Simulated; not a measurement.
# As5S: a trial structure relaxed, part 3 of 3

Aim: relax a trial structure of As5S and see where it ends.

DFT PBE, scalar-relativistic, plane waves, PAW. Earlier steps stand in the parts before.

**4. Relaxation on the finer mesh**

The end of the coarse run is made exact in the group found at a tolerance of 0.06 Å and reduced to its primitive cell.

The input, input.yaml:

```yaml
crystal:
  lattice:
    - [0.0, 3.917217343, 3.917217343]
    - [3.917217343, 0.0, 3.917217343]
    - [3.917217343, 3.917217343, 0.0]
  atoms:
    - { symbol: As, position: [0.6311497048, 0.6311497048, 0.6311497048] }
    - { symbol: As, position: [0.1065508856, 0.6311497048, 0.6311497048] }
    - { symbol: As, position: [0.6311497048, 0.6311497048, 0.1065508856] }
    - { symbol: As, position: [0.6311497048, 0.1065508856, 0.6311497048] }
    - { symbol: As, position: [0.25, 0.25, 0.25] }
    - { symbol: S, position: [0.0, 0.0, 0.0] }
basis:
  ecutwfc: 420
kpoints:
  mp_grid: { grid: [8, 8, 8] }
hamiltonian:
  xc: pbe
scf:
  occupations: { method: gaussian, width: 0.1 }
output:
  forces: true
  stress: true
  eigenvalues: true
  write_density: true
  write_potential: true
  elf: true
  volumetric_format: npy
relax:
  adjacent_minimum: "off"
  f_tol: 0.01
  max_steps: 80
  cell: { stress_tol: 0.05 }
```

On the command line:

```
> dft run input.yaml --threads 1 --pin off --max-ram 2560MiB --backend cpu --events-out ev --progress --plain --runs-dir out
```

Log:

```text
Warning: RAYON_NUM_THREADS=1 ignored (pool sized by the plan → 1); use --threads N
Engine: dft, x86_64-unknown-linux-gnu
Pseudopotentials: kind: paw
Pseudopotential: As, paw, valence charge 15, recommended cutoff 420 eV (normal), As.paw
Pseudopotential: S, paw, valence charge 6, recommended cutoff 420 eV (normal), S.paw
Functional definition: PBE
  parameter kappa = 0.804
  parameter beta = 0.06672455060314922
  exchange = pbe_x(kappa = kappa, mu = beta*pi^2/3)
  correlation = pbe_c(beta = beta)
Crystal: 6 atoms, lattice volume = 120.216 Å³
Basis set: ecut = 420 eV, 2397 PW (Γ), exchange–correlation on 80×80×80 points (8 copies of the dense FFT grid, shifted against one another)
Bands: 49, of which v1, the nominal top of the filled ones, is band 41 counted from 1 (40 counted from 0)
Symmetry: 24 space group operations
Space group: F-43m (ITA 216), of the structure as read, at distance tolerance 4.9e-5 Å
k-points: 29 of 512 (time reversal used)
Non-local potential: As, projectors of the file, l = 0: 2, l = 1: 2, l = 2: 3, l = 3: 1
Non-local potential: S, projectors of the file, l = 0: 2, l = 1: 2, l = 2: 2
PAW form: soft (Blöchl's): semilocal exchange-correlation on the pseudo side does not see the compensation charge
PAW one-centre angular grid: As, 590 points (default); XC on 64 Gauss nodes
PAW one-centre angular grid: S, 110 points (default); XC on 64 Gauss nodes
Initial density: superposition of atomic densities (neutral atoms: chi_scale 0, normalization atom), corrected by the library's trained network
Initial wavefunctions: pseudopotential atomic-orbital guess
Functional: x = pbe(κ = 0.804, μ = 0.2195149727645171), c = pbe(β = 0.06672455060314922)
SCF iter   1: F=—  HF=-25178.543681 eV  |F-HF|=—  |Δ(HF+E_count)|=         —  Δρ=2.74e-3  dr2=2.17e-2  ethr=1.77e-3  ⟨swp⟩=6.9  Hψ=5288  notcnv=0
preconditioner: auto → Kerker (q_TF=auto, 2.555 Å⁻¹)  [metal: Δε(μ)=0.025 eV  Ē_g=8.374 eV  σ=0.100 eV  W_gap=0.14  n_scr=26 (ndim 8)  ℏωp=18.9 eV  f_vac=0.000  D(μ)=6.06/eV (n_scr^D=58)]
SCF iter   2: F=—  HF=-25178.542123 eV  |F-HF|=—  |Δ(HF+E_count)|=   1.56e-3  Δρ=1.61e-3  dr2=8.04e-3  ethr=2.68e-5  ⟨swp⟩=1.0  Hψ=1653  notcnv=0
SCF iter   3: F=—  HF=-25178.541843 eV  |F-HF|=—  |Δ(HF+E_count)|=   2.80e-4  Δρ=2.73e-4  dr2=1.66e-4  ethr=9.93e-6  ⟨swp⟩=2.3  Hψ=1822  notcnv=0
SCF iter   4: F=—  HF=-25178.541695 eV  |F-HF|=—  |Δ(HF+E_count)|=   1.48e-4  Δρ=1.59e-4  dr2=4.23e-5  ethr=2.05e-7  ⟨swp⟩=2.0  Hψ=2355  notcnv=0
SCF iter   5: F=—  HF=-25178.541704 eV  |F-HF|=—  |Δ(HF+E_count)|=   8.92e-6  Δρ=5.27e-5  dr2=3.82e-6  ethr=5.22e-8  ⟨swp⟩=3.0  Hψ=2583  notcnv=0
SCF iter   6: F=—  HF=-25178.541703 eV  |F-HF|=—  |Δ(HF+E_count)|=   1.58e-6  Δρ=1.24e-5  dr2=2.88e-7  ethr=4.72e-9  ⟨swp⟩=2.0  Hψ=2545  notcnv=0
SCF iter   7: F=-25178.541703 eV  HF=-25178.541703 eV  |F-HF|=7.09e-8  |Δ(HF+E_count)|=   1.62e-8  Δρ=3.94e-6  dr2=2.00e-8  ethr=1.23e-10  ⟨swp⟩=10.7  Hψ=9580  notcnv=0
SCF 1 converged in 7 iterations: F = -25178.541703 eV  dr2 = 2.00e-8
relax step   1: F+E_penalty+E_count = -25178.54170259 eV  Δ(F+E_penalty+E_count) = +0.000e0 eV  max|allowed force component| = 1.862e-2 eV/Å  Δτ_max = 0.0000 Å  P = -0.045 GPa  Ω = 120.216 Å³  (7 SCF iters, dr2 threshold 1.00e-7 eV, accepted)
Crystal: 6 atoms, lattice volume = 120.241 Å³
Initial density: handed on by an earlier stage of this run
Initial wavefunctions: those handed on with the density
iter 1 solved again at ethr=8.07e-8 eV; its pass at ethr=3.10e-3 eV (dr2=6.54e-5 eV) is discarded
SCF iter   1: F=—  HF=-25178.541929 eV  |F-HF|=—  |Δ(HF+E_count)|=         —  Δρ=1.70e-4  dr2=6.78e-5  ethr=8.07e-8  ⟨swp⟩=2.0  Hψ=4917  notcnv=0
preconditioner: auto → Kerker (q_TF=auto, 2.554 Å⁻¹)  [metal: Δε(μ)=0.018 eV  Ē_g=8.368 eV  σ=0.100 eV  W_gap=0.10  n_scr=26 (ndim 8)  ℏωp=18.9 eV  f_vac=0.000  D(μ)=6.01/eV (n_scr^D=58)]
SCF iter   2: F=—  HF=-25178.541931 eV  |F-HF|=—  |Δ(HF+E_count)|=   2.54e-6  Δρ=1.06e-4  dr2=2.81e-5  ethr=8.07e-8  ⟨swp⟩=1.0  Hψ=1421  notcnv=0
SCF iter   3: F=—  HF=-25178.541927 eV  |F-HF|=—  |Δ(HF+E_count)|=   4.77e-6  Δρ=1.46e-5  dr2=4.86e-7  ethr=3.47e-8  ⟨swp⟩=2.0  Hψ=1677  notcnv=0
SCF iter   4: F=—  HF=-25178.541924 eV  |F-HF|=—  |Δ(HF+E_count)|=   2.44e-6  Δρ=8.22e-6  dr2=8.15e-8  ethr=6.00e-10  ⟨swp⟩=2.0  Hψ=2606  notcnv=0
iter 5 did not close the SCF: its close was put off for the readings that it lacked (scf_convergence_deferred on its scf_iter line)
SCF iter   5: F=-25178.541924 eV  HF=-25178.541924 eV  |F-HF|=2.30e-9  |Δ(HF+E_count)|=   1.22e-8  Δρ=1.87e-6  dr2=6.80e-9  ethr=1.01e-10  ⟨swp⟩=2.0  Hψ=1725  notcnv=0
SCF iter   6: F=-25178.541924 eV  HF=-25178.541924 eV  |F-HF|=2.62e-10  |Δ(HF+E_count)|=  2.69e-10  Δρ=4.45e-7  dr2=4.19e-10  ethr=8.39e-12  ⟨swp⟩=4.5  Hψ=6875  notcnv=0
SCF 2 converged in 6 iterations: F = -25178.541924 eV  dr2 = 4.19e-10
relax step   2: F+E_penalty+E_count = -25178.54192429 eV  Δ(F+E_penalty+E_count) = -2.217e-4 eV  max|allowed force component| = 1.223e-2 eV/Å  Δτ_max = 0.0021 Å  P = +0.003 GPa  Ω = 120.241 Å³  energy of the carried Pulay correction = -3.339e-6 eV  (6 SCF iters, dr2 threshold 2.17e-8 eV, accepted)
Crystal: 6 atoms, lattice volume = 120.629 Å³
iter 1 solved again at ethr=8.37e-7 eV; its pass at ethr=3.10e-3 eV (dr2=6.78e-4 eV) is discarded
SCF iter   1: F=—  HF=-25178.542203 eV  |F-HF|=—  |Δ(HF+E_count)|=         —  Δρ=5.35e-4  dr2=6.94e-4  ethr=8.37e-7  ⟨swp⟩=2.0  Hψ=5068  notcnv=0
preconditioner: auto → Kerker (q_TF=auto, 2.553 Å⁻¹)  [metal: Δε(μ)=0.015 eV  Ē_g=8.365 eV  σ=0.100 eV  W_gap=0.09  n_scr=26 (ndim 8)  ℏωp=18.8 eV  f_vac=0.000  D(μ)=6.02/eV (n_scr^D=58)]
SCF iter   2: F=—  HF=-25178.542154 eV  |F-HF|=—  |Δ(HF+E_count)|=   4.89e-5  Δρ=3.33e-4  dr2=2.88e-4  ethr=8.37e-7  ⟨swp⟩=1.0  Hψ=1421  notcnv=0
SCF iter   3: F=—  HF=-25178.542114 eV  |F-HF|=—  |Δ(HF+E_count)|=   4.02e-5  Δρ=4.07e-5  dr2=3.18e-6  ethr=3.55e-7  ⟨swp⟩=2.0  Hψ=1683  notcnv=0
SCF iter   4: F=—  HF=-25178.542126 eV  |F-HF|=—  |Δ(HF+E_count)|=   1.20e-5  Δρ=2.21e-5  dr2=7.85e-7  ethr=3.93e-9  ⟨swp⟩=2.0  Hψ=2606  notcnv=0
SCF iter   5: F=—  HF=-25178.542126 eV  |F-HF|=—  |Δ(HF+E_count)|=   4.83e-8  Δρ=7.23e-6  dr2=1.12e-7  ethr=9.69e-10  ⟨swp⟩=2.0  Hψ=2599  notcnv=0
SCF iter   6: F=-25178.542126 eV  HF=-25178.542126 eV  |F-HF|=6.13e-9  |Δ(HF+E_count)|=   9.10e-9  Δρ=1.77e-6  dr2=6.60e-9  ethr=1.15e-11  ⟨swp⟩=5.0  Hψ=8432  notcnv=0
SCF 3 converged in 6 iterations: F = -25178.542126 eV  dr2 = 6.60e-9
relax step   3: F+E_penalty+E_count = -25178.54212622 eV  Δ(F+E_penalty+E_count) = -2.019e-4 eV  max|allowed force component| = 3.044e-4 eV/Å  Δτ_max = 0.0067 Å  P = -0.021 GPa  Ω = 120.629 Å³  energy of the carried Pulay correction = -5.625e-5 eV  (6 SCF iters, dr2 threshold 9.34e-9 eV, accepted)
Initial wavefunctions: pseudopotential atomic-orbital guess (no wavefunctions were taken with the density)
iter 1 solved again at ethr=3.45e-8 eV; its pass at ethr=3.10e-3 eV (dr2=2.80e-5 eV) is discarded
SCF iter   1: F=—  HF=-25178.542166 eV  |F-HF|=—  |Δ(HF+E_count)|=         —  Δρ=2.67e-6  dr2=8.34e-9  ethr=3.45e-8  ⟨swp⟩=2.9  Hψ=8238  notcnv=0
preconditioner: auto → Kerker (q_TF=auto, 2.553 Å⁻¹)  [metal: Δε(μ)=0.014 eV  Ē_g=8.364 eV  σ=0.100 eV  W_gap=0.08  n_scr=26 (ndim 8)  ℏωp=18.8 eV  f_vac=0.000  D(μ)=6.01/eV (n_scr^D=58)]
SCF iter   2: F=—  HF=-25178.542177 eV  |F-HF|=—  |Δ(HF+E_count)|=   1.09e-5  Δρ=1.85e-6  dr2=4.46e-9  ethr=1.03e-11  ⟨swp⟩=2.5  Hψ=2645  notcnv=0
SCF iter   3: F=—  HF=-25178.542177 eV  |F-HF|=—  |Δ(HF+E_count)|=  5.24e-10  Δρ=4.16e-7  dr2=4.69e-10  ethr=5.51e-12  ⟨swp⟩=2.0  Hψ=1802  notcnv=0
SCF iter   4: F=—  HF=-25178.542177 eV  |F-HF|=—  |Δ(HF+E_count)|=  1.46e-11  Δρ=2.10e-7  dr2=1.18e-10  ethr=1.00e-12  ⟨swp⟩=1.0  Hψ=1421  notcnv=0
iter 5 did not close the SCF: its close was put off for the readings that it lacked (scf_convergence_deferred on its scf_iter line)
SCF iter   5: F=-25178.542177 eV  HF=-25178.542177 eV  |F-HF|=3.27e-11  |Δ(HF+E_count)|=  3.64e-12  Δρ=5.95e-8  dr2=7.41e-12  ethr=1.00e-12  ⟨swp⟩=1.0  Hψ=1421  notcnv=0
iter 6 did not close the SCF: its close was put off for the readings that it lacked (scf_convergence_deferred on its scf_iter line)
SCF iter   6: F=-25178.542177 eV  HF=-25178.542177 eV  |F-HF|=0.00e0  |Δ(HF+E_count)|=  1.09e-11  Δρ=2.70e-8  dr2=8.97e-13  ethr=1.00e-12  ⟨swp⟩=1.0  Hψ=1421  notcnv=0
iter 7 did not close the SCF: its close was put off for the readings that it lacked (scf_convergence_deferred on its scf_iter line)
SCF iter   7: F=-25178.542177 eV  HF=-25178.542177 eV  |F-HF|=7.28e-12  |Δ(HF+E_count)|=  7.28e-12  Δρ=5.02e-9  dr2=6.59e-14  ethr=1.00e-12  ⟨swp⟩=1.0  Hψ=1421  notcnv=0
iter 8 did not close the SCF: its close was put off for the readings that it lacked (scf_convergence_deferred on its scf_iter line)
SCF iter   8: F=-25178.542177 eV  HF=-25178.542177 eV  |F-HF|=7.28e-12  |Δ(HF+E_count)|=    0.00e0  Δρ=2.16e-9  dr2=9.90e-15  ethr=1.00e-12  ⟨swp⟩=1.0  Hψ=1421  notcnv=0
SCF iter   9: F=-25178.542177 eV  HF=-25178.542177 eV  |F-HF|=7.28e-12  |Δ(HF+E_count)|=  3.64e-12  Δρ=5.01e-10  dr2=7.12e-16  ethr=1.00e-12  ⟨swp⟩=2.9  Hψ=4267  notcnv=0
SCF 4 converged in 9 iterations: F = -25178.542177 eV  dr2 = 7.12e-16
relax step   4: F+E_penalty+E_count = -25178.54217655 eV  Δ(F+E_penalty+E_count) = -5.033e-5 eV  max|allowed force component| = 3.032e-4 eV/Å  Δτ_max = 0.0000 Å  P = -0.021 GPa  Ω = 120.629 Å³  stress off target by 2.10e-2 GPa  SCF on the basis re-selected at this cell (its energy is not comparable with the rows above)  (9 SCF iters)
basis re-selected at this cell: Δ(F+E_penalty+E_count) = -5.033e-5 eV, ΔP = +0.000 GPa vs the last step (what re-selecting the basis moved, of the pressure what is left beyond the Pulay correction that the steps carried, after the strain that the cell walked since its last selection, with what the two solves' SCF thresholds leave and, on support functions, any second-order correction that the steps lacked; it is no measure of the basis error at this ecutwfc). This SCF's stress stands 2.10e-2 GPa from its target on what of the cell is left free (relax.cell.stress_tol is 5.00e-2 GPa) and its largest allowed force component is 3.03e-4 eV/Å (relax.f_tol is 1.00e-2 eV/Å): within both
SCF converged after 9 iterations
Free energy (F): -25178.542177 eV
Harris-Foulkes:  -25178.542177 eV  (|F-HF|=7.28e-12)
Internal energy: -25178.512116 eV  (E = F + TS)
E sigma→0 (E₀):  -25178.527146 eV
Entropy (-TS):   -0.030060 eV (-5.010 meV/atom)
Fermi energy:    10.530541 eV
--- Per-component energies (eV) ---
  E_band       = -1147.168622
  E_kinetic    = 612.047883
  E_local      = -8557.803434  (includes V_loc(G=0)·N_el)
  E_nonlocal   = -3326.053263
  E_hartree    = 4720.162662
  E_xc         = -490.544689
  E_vxc        = -479.804747  (∫ρ·V_xc dr)
  E_paw        = -9770.466526  (= ΣΔE_a)
  E_vpaw       = 1164.119570  (= ΣTr[D̂ρ^β])
  E_aug_tail   = 0.000044  (compensation charges beyond the density's cutoff)
  E_ewald      = -8365.854793
  E_smearing   = -0.030060  (= −TS)
  E_closure    = 0.000000  (closes the sum)
  Σ components = -25178.542177   (vs F -25178.542177, Δ=0.00e0)
--- Forces (eV/Å), atoms counted from 1 ---
  atom   1  As    -0.00030316    -0.00030316    -0.00030316
  atom   2  As    -0.00030316     0.00030316     0.00030316
  atom   3  As     0.00030316     0.00030316    -0.00030316
  atom   4  As     0.00030316    -0.00030316     0.00030316
  atom   5  As    -0.00000000     0.00000000     0.00000000
  atom   6  S     -0.00000000     0.00000000     0.00000000
  max |Σ_I F_I| component: 2.72e-17 eV/Å
--- Stress (GPa, compression-positive) ---
       -0.020980       0.000000       0.000000
        0.000000      -0.020980       0.000000
        0.000000       0.000000      -0.020980
  P = ⅓ Tr σ = -0.0210 GPa (-0.210 kbar)
--- Band table (eV; the first three rows and the last of 29) ---
  k-point 0: bands = ["-25.8394", "-25.8394", "-25.8392", "-25.8392", "-25.8392", "-25.7984", "-25.7798", "-25.7798", "-25.7764", "-25.7764", "-25.7764", "-25.7424", "-25.7424", "-25.7424", "-25.7215", "-25.7215", "-25.7215", "-25.7177", "-25.7177", "-25.7009", "-25.7009", "-25.7009", "-25.6791", "-25.6791", "-25.6791", "-4.5590", "-0.7609", "0.5425", "1.2285", "1.2285", "1.2285", "3.4839", "5.3023", "5.3023", "5.3023", "7.6813", "7.6813", "7.8759", "7.8759", "7.8759", "11.7360", "11.7360", "11.7360", "14.5922", "14.5922", "14.5922", "16.5779", "16.8872", "16.8872"]
  k-point 1: bands = ["-25.8394", "-25.8394", "-25.8392", "-25.8392", "-25.8392", "-25.7967", "-25.7788", "-25.7788", "-25.7757", "-25.7745", "-25.7745", "-25.7424", "-25.7419", "-25.7419", "-25.7218", "-25.7218", "-25.7215", "-25.7181", "-25.7181", "-25.7033", "-25.7012", "-25.7012", "-25.6814", "-25.6814", "-25.6791", "-4.4697", "-0.8302", "0.2241", "1.0831", "1.1888", "1.1888", "3.7881", "5.4182", "5.4182", "5.6876", "7.1021", "7.1021", "8.2271", "8.7062", "8.7062", "11.1700", "11.6494", "11.6494", "14.0378", "14.0378", "14.6112", "16.0036", "16.6955", "16.6955"]
  k-point 2: bands = ["-25.8394", "-25.8394", "-25.8392", "-25.8392", "-25.8392", "-25.7929", "-25.7779", "-25.7779", "-25.7734", "-25.7682", "-25.7682", "-25.7423", "-25.7404", "-25.7404", "-25.7231", "-25.7231", "-25.7215", "-25.7187", "-25.7187", "-25.7095", "-25.7024", "-25.7024", "-25.6872", "-25.6872", "-25.6791", "-4.2126", "-1.1488", "-0.3428", "0.9217", "1.1001", "1.1001", "4.2721", "5.5543", "5.5543", "6.8180", "6.9654", "6.9654", "9.0064", "9.6846", "9.6846", "10.1484", "11.2376", "11.2376", "13.2178", "13.2178", "14.3640", "14.6578", "16.3209", "16.3209"]
  k-point 28: bands = ["-25.8395", "-25.8395", "-25.8393", "-25.8393", "-25.8391", "-25.7794", "-25.7720", "-25.7705", "-25.7647", "-25.7600", "-25.7553", "-25.7405", "-25.7378", "-25.7372", "-25.7264", "-25.7253", "-25.7235", "-25.7220", "-25.7197", "-25.7192", "-25.7105", "-25.7046", "-25.6976", "-25.6949", "-25.6927", "-3.1611", "-1.6320", "-1.6116", "-0.6616", "1.0494", "1.3834", "5.6244", "5.7030", "7.8486", "7.8779", "8.4689", "8.5982", "8.7092", "8.9334", "9.4570", "10.4887", "11.2124", "11.7336", "12.0117", "12.4695", "12.8233", "12.9803", "13.7071", "13.7241"]
--- Relaxed structure (3 steps of the walk, 3 accepted, 1 SCFs on fresh bases) ---
  F+E_penalty+E_count = -25178.54217655 eV   max|allowed force component| = 3.032e-4 eV/Å   (the final SCF, on the basis selected at the relaxed cell)
  cell:  # Å, volume = 120.6292 Å³
    - [-6.496599341941877e-33, 3.9216978907149604, 3.9216978907149604]
    - [3.9216978907149604, 4.751434420675138e-33, 3.9216978907149604]
    - [3.9216978907149604, 3.9216978907149604, -1.184673997648225e-33]
  atoms:
    - { symbol: As, position: [0.6318013419392541, 0.6318013419392541, 0.6318013419392541] }
    - { symbol: As, position: [0.10459597418223732, 0.6318013419392541, 0.6318013419392541] }
    - { symbol: As, position: [0.6318013419392541, 0.6318013419392541, 0.10459597418223732] }
    - { symbol: As, position: [0.6318013419392541, 0.10459597418223732, 0.6318013419392541] }
    - { symbol: As, position: [0.24999999999999997, 0.24999999999999997, 0.24999999999999997] }
    - { symbol: S, position: [-9.225955378954155e-20, 5.53557322737246e-20, 6.458168765267924e-20] }
```

Wall time 1.8 min (1 thread of AMD EPYC (Zen 3), shared host); peak memory 0.46 GiB.

Relaxation path:

```
step  energy from step 1 (eV/cell)  largest force component (eV/Å)  pressure (GPa)  volume (Å³)
   1                        0.0000                          0.0186           -0.04       120.22
   2                       -0.0002                          0.0122            0.00       120.24
   3                       -0.0004                          0.0003           -0.02       120.63
   4                       -0.0005                          0.0003           -0.02       120.63
```

Step 1 is the start. Step 4 repeats the geometry before it on a plane-wave basis chosen anew for that cell, so its energy need not be comparable with the rows above.

Lengths and angles in the start's conventional setting:

|  | before | after | change |
| --- | --- | --- | --- |
| a (Å) | 7.834 | 7.843 | +0.1 % |
| b (Å) | 7.834 | 7.843 | +0.1 % |
| c (Å) | 7.834 | 7.843 | +0.1 % |
| volume (Å³/atom) | 20.04 | 20.10 | +0.3 % |
| shortest distance (Å) | 2.634 | 2.622 | -0.4 % |
| space group (0.01 Å) | F-43m | F-43m | same |

The run keeps the 24 symmetry operations of the start, so it could not have lowered the symmetry.

The maps below are laid out on this run's own conventional cell (a, b, c = 7.843, 7.843, 7.843 Å).

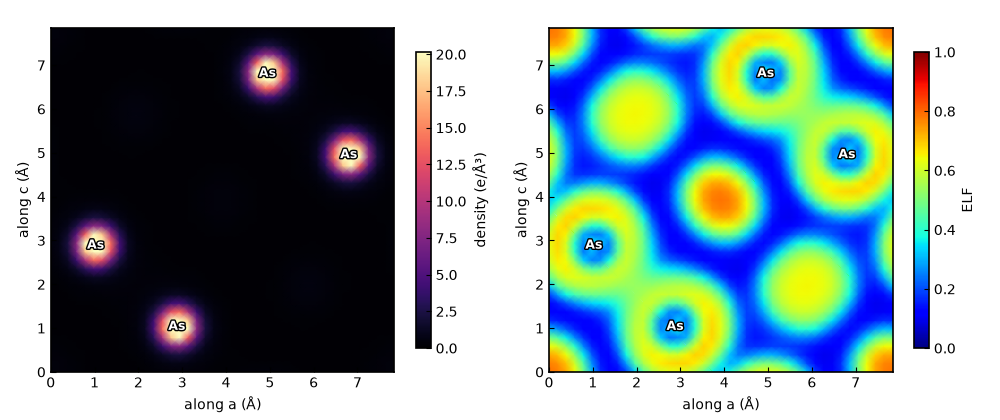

Density (left) and ELF (right) in a lattice plane of the grid's cell (edges 7.84 and 7.84 Å, at 0.132 of the third edge), which holds As. Only atoms in the plane are labelled; the density scale stops at 20.15 e/Å³. Both are smooth fields of the valence electrons: close to the nuclei they are not physical.

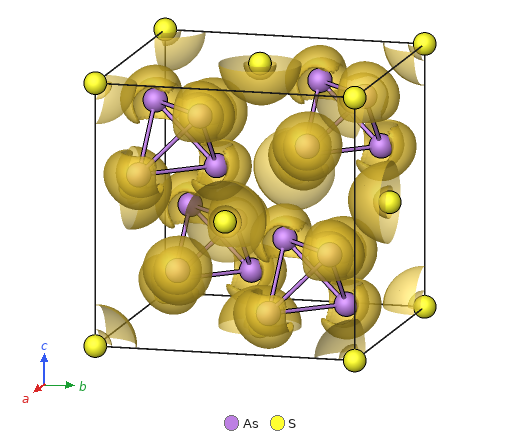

Surface of ELF = 0.63, drawn in one cell.

Maxima of ELF outside the ion cores: 0.86 in the shell around S, 0.8 Å from S; 0.69 in the shell around As, 0.8 Å from As; 0.68 beside As, off the lines to its neighbours, 0.8 Å from As.

**5. Changed: ecutrho_ratio 8, scf.algorithm density_mixing**

The input, input.yaml:

```yaml
crystal:
  lattice:
    - [0.0, 3.9216978907, 3.9216978907]
    - [3.9216978907, 0.0, 3.9216978907]
    - [3.9216978907, 3.9216978907, 0.0]
  atoms:
    - { symbol: As, position: [0.6318013419, 0.6318013419, 0.6318013419] }
    - { symbol: As, position: [0.1045959742, 0.6318013419, 0.6318013419] }
    - { symbol: As, position: [0.6318013419, 0.6318013419, 0.1045959742] }
    - { symbol: As, position: [0.6318013419, 0.1045959742, 0.6318013419] }
    - { symbol: As, position: [0.25, 0.25, 0.25] }
    - { symbol: S, position: [0.0, 0.0, 0.0] }
basis:
  ecutwfc: 420
  ecutrho_ratio: 8
kpoints:
  mp_grid: { grid: [8, 8, 8] }
hamiltonian:
  xc: pbe
scf:
  occupations: { method: gaussian, width: 0.1 }
  algorithm: density_mixing
output:
  forces: true
  eigenvalues: true
  stress: true
```

On the command line:

```
> dft run input.yaml --threads 1 --pin off --max-ram 2560MiB --backend cpu --events-out ev --progress --plain --runs-dir out
```

Log (excerpt; [...] marks lines left out):

```text
Warning: RAYON_NUM_THREADS=1 ignored (pool sized by the plan → 1); use --threads N
[...]
Pseudopotentials: kind: paw
Pseudopotential: As, paw, valence charge 15, recommended cutoff 420 eV (normal), As.paw
Pseudopotential: S, paw, valence charge 6, recommended cutoff 420 eV (normal), S.paw
Functional definition: PBE
[...]
Crystal: 6 atoms, lattice volume = 120.629 Å³
[...]
  atom   3  As     0.00029325     0.00029325    -0.00029325
  atom   4  As     0.00029325    -0.00029325     0.00029325
  atom   5  As    -0.00000000     0.00000000     0.00000000
  atom   6  S     -0.00000000     0.00000000    -0.00000000
[...]
--- Stress (GPa, compression-positive) ---
       -0.020871      -0.000000       0.000000
       -0.000000      -0.020871      -0.000000
        0.000000       0.000000      -0.020871
  P = ⅓ Tr σ = -0.0209 GPa (-0.209 kbar)
--- Band table (eV; the first three rows and the last of 29) ---
[...]
```

It took 20 s on 1 thread of AMD EPYC (Zen 3), shared host; peak memory 0.5 GiB.

```tsv
run	ending	energy change	pressure (GPa)	gap (eV)	force (eV/Å)	cycles	time
step 4	converged	0	0.0	0.00	0.00	-	1.8 min
variant	converged	0.0 meV/atom	0.0	0.00	0.00	7	20 s
```

Changing the numerical grids and solver leaves the energy as it was (0.0 meV/atom).

**6. What came out**

What follows sums up all 3 parts. Changes of volume or cell count from the first structure of part 1.

```
                              quantity                                                                      value
symmetry at the end (tolerance 0.05 Å)                                                space group F-43m (No. 216)
                     conventional cell  a = 7.843 Å, b = 7.843 Å, c = 7.843 Å, α = 90.00°, β = 90.00°, γ = 90.00°
                                volume                                                              20.10 Å³/atom
              energy over the elements                                                              +0.70 eV/atom
                       gap on the mesh                                                               none (metal)
```

The space group F-43m (No. 216) is kept, and the volume per atom shrinks by 16.1 % from the first guess. The formation energy is positive, so the separate elements lie lower. No finished test with a distortion of lower symmetry is shown, so the end may be a saddle point. The final runs have no spin polarisation, so no magnetic state was tried and one may lie lower.
